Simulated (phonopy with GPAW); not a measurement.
# SnCl₂: zone-centre modes as displacements

A single layer of SnCl₂ with a hexagonal cell, 3.0 Å from its lowest to its highest nuclei. The arrows show how the atoms move in three of the vibrations at the zone centre; half a period later all arrows turn round. Modes computed with LDA in GPAW and phonopy from the forces in 1 × 1 × 1 supercells with displaced atoms.

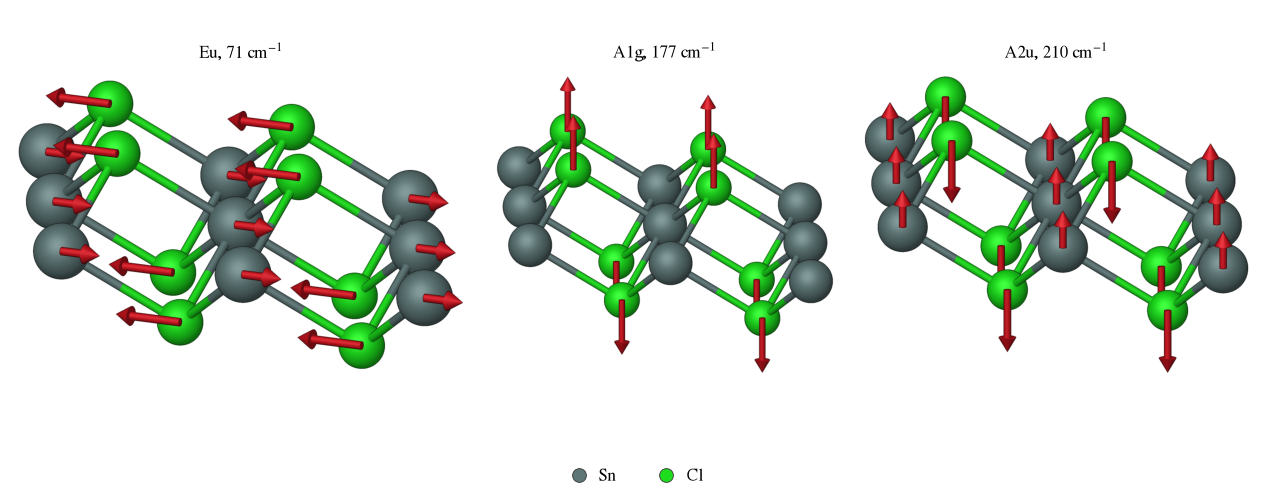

- The Eu mode at 71 cm⁻¹ is twofold, so the motion can also point elsewhere; in it Cl has 63 % of the kinetic energy.
- The A1g mode at 177 cm⁻¹: only Cl atoms move.
- The A2u mode at 210 cm⁻¹: Cl has 63 % of the kinetic energy.

Measured cost: 5.1 min on 2 MPI ranks of Arm Neoverse V1, shared host (GPAW, forces on displaced supercells, LDA, SnCl2, 3 atoms, k-mesh 12×12×1, supercell 1×1×1).
